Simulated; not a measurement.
# Simulated STM of Pt(100)-(3x1) missing row, part 3 of 3

Aim: Tersoff-Hamann images and vacuum spectra of Pt(100)-(3x1) missing row.

Plane-wave DFT, PBE-D3(BJ), built-in PAW (the session's first sound run).

So far. Step 2 (Relaxing the slab): The work function of the upper face is 5.44 eV. Step 3 (Images and spectra): Over the biases and setpoints the corrugation runs from 0.82 to 1.1 Å.

## Step 4: A changed input

Level of this step: plane-wave DFT, PBE-D3(BJ), built-in PAW; Tersoff-Hamann images.

A run with a changed input: it repeats the earlier run that gave the images with kpoints.mp_grid.grid from [8, 22, 1] to [2, 6, 1]; its output block differs too.

File input.yaml:

```yaml
crystal:
  lattice:
    - [8.3155757468, 0.0, 0.0]
    - [0.0, 2.7718585823, 0.0]
    - [0.0, 0.0, 22.88]
  atoms:
    - { symbol: Pt, position: [0.1666666667, 0.5, 0.3715034965] }
    - { symbol: Pt, position: [0.5000000017, 0.5, 0.3715034965] }
    - { symbol: Pt, position: [0.8333333317, 0.5, 0.3715034965] }
    - { symbol: Pt, position: [1.7e-09, 0.0, 0.4571678322] }
    - { symbol: Pt, position: [0.3333333317, 0.0, 0.4571678322] }
    - { symbol: Pt, position: [0.6666666667, 0.0, 0.4571678322] }
    - { symbol: Pt, position: [0.1666666667, 0.5, 0.5388586919] }
    - { symbol: Pt, position: [0.5103709673, 0.5, 0.5468100141] }
    - { symbol: Pt, position: [0.8229623661, 0.5, 0.5468100141] }
    - { symbol: Pt, position: [0.0045044201, 0.0, 0.6226763115] }
    - { symbol: Pt, position: [0.3288289133, 0.0, 0.6226763115] }
kpoints:
  mp_grid: { grid: [2, 6, 1] }
hamiltonian:
  xc: pbe
  dispersion: d3bj
scf:
  occupations: { method: fermi_dirac, width: 0.05 }
  convergence: { dr2_threshold: 1.0e-09 }
  n_extra_bands: 23
efield:
  axis: 3
  dipole_correction: true
  ramp_position: 0.97
  ramp_width: 0.06
output:
  band_densities: [{ e_range: [-0.7, 0] }, { e_range: [0, 0.7] }]
  write_potential: true
  write_density: true
  volumetric_format: npy
```

On the command line:

```console
> dft run input.yaml --threads 4 --pin off --max-ram 6144MiB --backend cpu --events-out ev --progress --plain --runs-dir out
```

Numbers of over 12 decimals in the logs are rounded to 6 here.

Log:

```text
[...]
Crystal: 11 atoms, lattice volume = 527.375 Å³
Basis set: ecut = 420 eV, 10335 PW (Γ)
Bands: 122, of which v1, the nominal top of the filled ones, is band 99 counted from 1 (98 counted from 0)
Symmetry: 4 space group operations
[...]
k-points: 8 of 12
[...]
SCF iter   1: F=—  HF=-137753.849463 eV  |F-HF|=—  |Δ(HF+E_count)|=         —  Δρ=1.07e-2  dr2=4.18e0  ethr=1.77e-3  p=0.003 e·Å  D=9.13e-4 V/Å  ΔV_dip=-0.02 eV  dr2_dipole=1.23e0  V_vac-E_F(+/−)=5.19/5.21 eV  ⟨swp⟩=8.1  Hψ=4208  notcnv=0  defer=45
[...]
SCF iter  15: F=-137753.743558 eV  HF=-137753.743558 eV  |F-HF|=0.00e0  |Δ(HF+E_count)|=   2.12e-9  Δρ=1.21e-7  dr2=1.73e-10  ethr=1.00e-12  p=0.026 e·Å  D=8.86e-3 V/Å  ΔV_dip=-0.20 eV  dr2_dipole=5.35e-12  V_vac-E_F(+/−)=5.51/5.72 eV  ⟨swp⟩=15.9  Hψ=3520  notcnv=0
SCF 1 converged in 15 iterations: F = -137753.743558 eV  dr2 = 1.73e-10
[...]
SCF converged after 15 iterations
Free energy (F): -137753.743558 eV
[...]
Internal energy: -137753.590264 eV  (E = F + TS)
E sigma→0 (E₀):  -137753.666911 eV
Entropy (-TS):   -0.153293 eV (-13.936 meV/atom)
Fermi energy:    3.459962 eV
Dipole field:    D = 0.008856 V/Å  (p = 0.025809 e·Å, saw-weighted, corrected)
Work function:   Φ+ = 5.5145 eV   Φ− = 5.7172 eV
[...]
--- Band table (eV; the first three rows and the last of 8) ---
  k-point 0: bands = [... 95 lower, 2.9122, 3.0061, 3.1748, 3.2785, 3.4321, 3.5133, 3.5279, 3.6170, ... 19 higher]
  k-point 1: bands = [... 95 lower, 2.8465, 2.8982, 3.0045, 3.2915, 3.3130, 3.3534, 3.3887, 3.6263, ... 19 higher]
  k-point 2: bands = [... 95 lower, 3.0099, 3.1037, 3.2873, 3.2911, 3.4758, 3.5367, 3.5405, 3.7968, ... 19 higher]
  k-point 7: bands = [... 95 lower, 3.7880, 4.0353, 4.1018, 4.6216, 5.6816, 5.8147, 5.8221, 5.9806, ... 19 higher]
--- Band densities, each state counted as filled ---
  window                                       electrons  max residual (eV)  cut levels
  e_range: [-0.7, 0]                           12.333333             3.3e-6           0
  e_range: [0, 0.7]                             8.666667             2.6e-4           0
```

It took 9.8 s on 4 threads of AMD EPYC 9R14 (Zen 4), shared host; peak memory 1.7 GiB; 37 s of CPU time.

| quantity | this run | earlier run | difference |
| --- | --- | --- | --- |
| work function, upper face (eV) | 5.515 | 5.438 | 0.076 |
| work function, lower face (eV) | 5.717 | 5.676 | 0.041 |
| dipole along the normal (e·Å) | 0.02581 | 0.03029 | -0.0045 |
| decay constant at -0.7 V (Å⁻¹) | 1.292 | 1.311 | -0.019 |
| corrugation at -0.7 V, setpoint from 3.5 Å (Å) | 0.9520 | 0.9931 | -0.041 |
| decay constant at +0.7 V (Å⁻¹) | 1.183 | 1.219 | -0.036 |
| corrugation at +0.7 V, setpoint from 3.5 Å (Å) | 1.016 | 0.9297 | 0.086 |

What moves beyond 0.01 in its unit (for the dipole 0.5 % and 5e-5 e·Å, for corrugations under 0.1 Å a tenth of their size): dipole along the normal (-0.00448 e·Å), corrugation at +0.7 V, setpoint from 3.5 Å (+0.0858 Å), work function, upper face (+0.0761 eV), corrugation at -0.7 V, setpoint from 3.5 Å (-0.0411 Å) and work function, lower face (+0.0409 eV), among others.

The change shows in the results, which are not taken further.

## Step 5: Varying the input

Another changed input: it repeats the earlier run that gave the images with scf.mixing.algorithm to broyden, scf.mixing.beta to 0.5 and scf.mixing.ndim to 2; its output block differs too.

input.yaml, as its differences from that of step 4:

```diff
@@ -18,3 +18,3 @@
 kpoints:
-  mp_grid: { grid: [2, 6, 1] }
+  mp_grid: { grid: [8, 22, 1] }
 hamiltonian:
@@ -26,2 +26,3 @@
   n_extra_bands: 23
+  mixing: { algorithm: broyden, beta: 0.5, ndim: 2 }
 efield:
```

Log:

```text
[...]
Crystal: 11 atoms, lattice volume = 527.375 Å³
Basis set: ecut = 420 eV, 10335 PW (Γ)
Bands: 122, of which v1, the nominal top of the filled ones, is band 99 counted from 1 (98 counted from 0)
Symmetry: 4 space group operations
[...]
k-points: 60 of 176
[...]
SCF iter   1: F=—  HF=-137753.596054 eV  |F-HF|=—  |Δ(HF+E_count)|=         —  Δρ=8.74e-3  dr2=2.94e0  ethr=1.77e-3  p=0.003 e·Å  D=9.13e-4 V/Å  ΔV_dip=-0.02 eV  dr2_dipole=8.33e-1  V_vac-E_F(+/−)=5.16/5.19 eV  ⟨swp⟩=8.1  Hψ=31265  notcnv=0  defer=376
[...]
SCF iter  15: F=-137753.517602 eV  HF=-137753.517602 eV  |F-HF|=1.57e-9  |Δ(HF+E_count)|=   1.08e-9  Δρ=2.88e-7  dr2=3.00e-10  ethr=1.00e-12  p=0.030 e·Å  D=1.04e-2 V/Å  ΔV_dip=-0.24 eV  dr2_dipole=5.25e-12  V_vac-E_F(+/−)=5.44/5.68 eV  ⟨swp⟩=15.3  Hψ=26049  notcnv=0
SCF 1 converged in 15 iterations: F = -137753.517602 eV  dr2 = 3.00e-10
[...]
SCF converged after 15 iterations
Stability not checked: this state was not tested for a lower state beside it, because the mixer in use, unlike msr1, does not test its closes by its own steps (another_mixer; see scf.mixing.algorithm and scf.lower_state_search)
Free energy (F): -137753.517602 eV
[...]
Internal energy: -137753.355489 eV  (E = F + TS)
E sigma→0 (E₀):  -137753.436546 eV
Entropy (-TS):   -0.162113 eV (-14.738 meV/atom)
Fermi energy:    3.511908 eV
Dipole field:    D = 0.010390 V/Å  (p = 0.030280 e·Å, saw-weighted, corrected)
Work function:   Φ+ = 5.4385 eV   Φ− = 5.6762 eV
[...]
--- Band table (eV; the first three rows and the last of 60) ---
  k-point 0: bands = [... 95 lower, 2.9333, 3.0457, 3.1915, 3.3106, 3.4559, 3.5426, 3.5591, 3.6499, ... 19 higher]
  k-point 1: bands = [... 95 lower, 2.9710, 3.0608, 3.1350, 3.3212, 3.3473, 3.4853, 3.4995, 3.6121, ... 19 higher]
  k-point 2: bands = [... 95 lower, 3.0108, 3.0455, 3.0468, 3.3048, 3.3543, 3.4280, 3.4441, 3.4999, ... 19 higher]
  k-point 59: bands = [... 95 lower, 3.8317, 4.0420, 4.1236, 4.6045, 5.7152, 5.8288, 5.8470, 5.9882, ... 19 higher]
--- Band densities, each state counted as filled ---
  window                                       electrons  max residual (eV)  cut levels
  e_range: [-0.7, 0]                           13.590909             4.0e-6           0
  e_range: [0, 0.7]                             8.238636             2.9e-4           0
```

The job ended after 80 s (4 threads; peak memory 4.2 GiB; 5.2 min of CPU time).

This step gave:

```yaml
dipole_along_the_normal: 0.03028 e·Å
step_between_the_vacuum_levels: -0.2377 eV
```

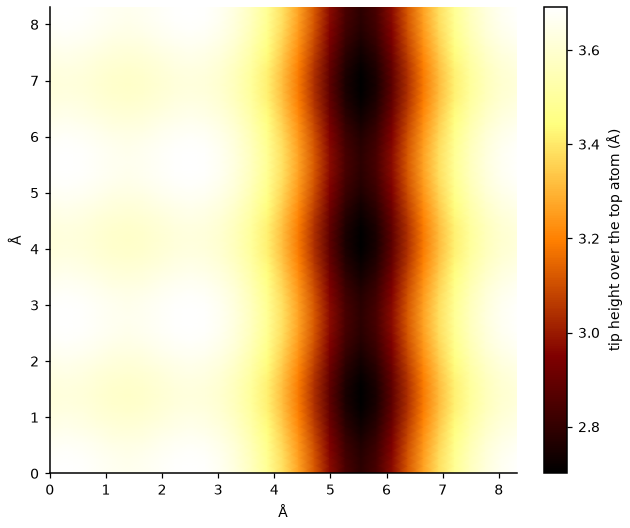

Tip height over the top atom over a1 and a2. Constant current at the density 4.167e-05 e/Å^3, sample bias -0.7 V. The cell is repeated, with its origin at the lower left corner.

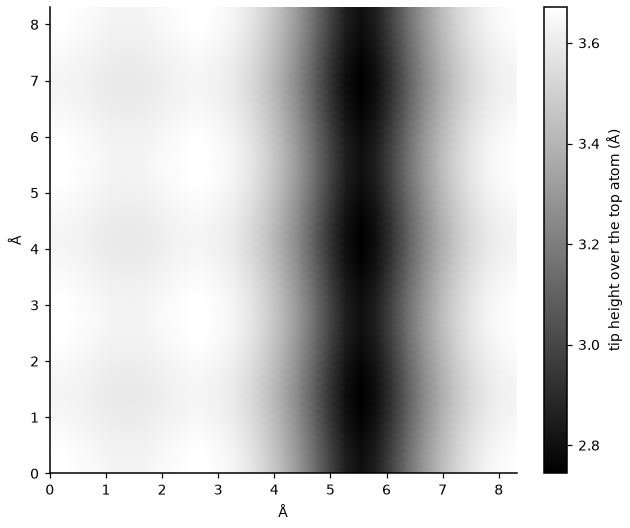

Tip height over the top atom over a1 and a2. Constant current at the density 4.551e-05 e/Å^3, sample bias +0.7 V. The cell is repeated, with its origin at the lower left corner.

```csv
quantity,this run,earlier run,difference
"work function, upper face (eV)",5.438,5.438,4.1e-5
"work function, lower face (eV)",5.676,5.676,-5.6e-5
dipole along the normal (e·Å),0.03028,0.03029,-1.2e-5
decay constant at -0.7 V (Å⁻¹),1.311,1.311,-6.0e-6
"corrugation at -0.7 V, setpoint from 3.5 Å (Å)",0.9931,0.9931,-8.7e-8
decay constant at +0.7 V (Å⁻¹),1.219,1.219,-1.2e-5
"corrugation at +0.7 V, setpoint from 3.5 Å (Å)",0.9297,0.9297,-9.0e-7
```

Nothing in the table moves by 0.01 in its unit (for the dipole 0.5 % and 5e-5 e·Å). The run took 15 SCF cycles against 14.

## Step 6: Results

* work function: 5.44 eV
* filled states, sample bias -0.2 V, setpoint the mean density at 3.5 Å: corrugation 1.1 Å, highest over Pt
* filled states, sample bias -0.7 V, setpoint the mean density at 3.5 Å: corrugation 0.99 Å, highest over Pt
* filled states, sample bias -1.5 V, setpoint the mean density at 3.5 Å: corrugation 1.1 Å, highest over Pt
* empty states, sample bias +0.2 V, setpoint the mean density at 3.5 Å: corrugation 0.82 Å, highest over Pt
* empty states, sample bias +0.7 V, setpoint the mean density at 3.5 Å: corrugation 0.93 Å, highest over Pt
* empty states, sample bias +1.5 V, setpoint the mean density at 3.5 Å: corrugation 0.93 Å, highest over Pt

What this shows: The bright spots lie over Pt in the filled states and over Pt in the empty states, with corrugations from 0.82 to 1.1 Å. Between 3 and 5 Å the density falls as exp(−2κz) with κ from 1.15 to 1.35 Å⁻¹, so the current drops by a factor of 10.0 to 15 per ångström. The Tersoff-Hamann model takes an s-wave tip and leaves out forces between tip and sample. The in-plane cell was held at the value typed in, not relaxed. Spin-orbit coupling is left out, which matters for the bands of elements this heavy.

[Logs are printed without paths, hosts, clocks, repeated set-up lines and the standing remarks that a program may print on its own settings, such as how far it seeks lower states.]

[Hosts, paths, dates, database ids (printed as entryN), source tags and the programs' standing remarks are cut or masked in the printed files.]
